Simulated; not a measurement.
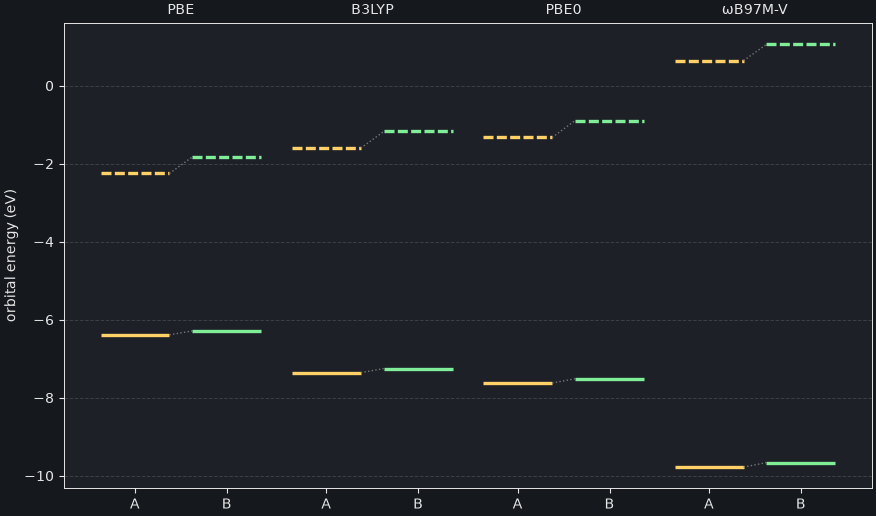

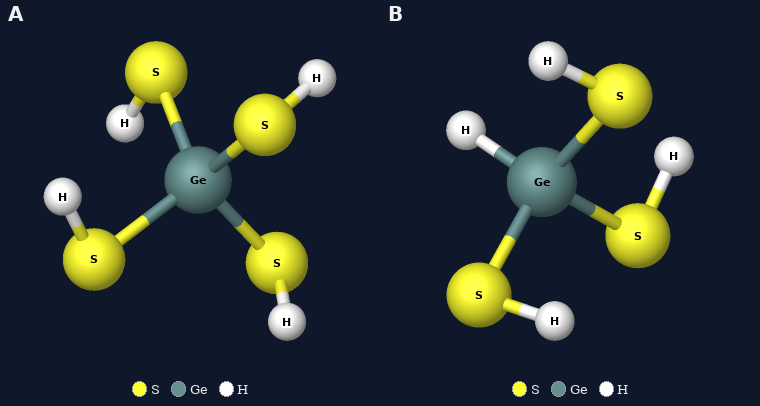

One change: A, GeH₄S₄ (SMILES [SH][Ge]([SH])([SH])[SH]), becomes B, GeH₄S₃ (SMILES [SH][GeH]([SH])[SH]). SH on Ge is replaced by H. HOMO (solid) and LUMO (dashed) computed in def2-TZVPP at PBE0-D4/def2-TZVP geometries, both minima by their frequencies, gas phase. Empty levels above zero depend strongly on the basis.

What does the change do to HOMO and LUMO?

PBE: the HOMO rises by 0.10 eV, the LUMO rises by 0.42 eV, and the separation goes from 4.14 to 4.46 eV. B3LYP: the HOMO rises by 0.10 eV, the LUMO rises by 0.43 eV, and the separation goes from 5.76 to 6.08 eV. PBE0: the HOMO rises by 0.11 eV, the LUMO rises by 0.44 eV, and the separation goes from 6.29 to 6.62 eV. ωB97M-V: the HOMO rises by 0.11 eV, the LUMO rises by 0.42 eV, and the separation goes from 10.42 to 10.72 eV.

Do the functionals agree on the effect?

They agree on the direction for both levels; the HOMO shift lies between 0.10 and 0.11 eV and the LUMO shift between 0.42 and 0.44 eV, while the separations themselves differ by up to 6.3 eV between functionals.
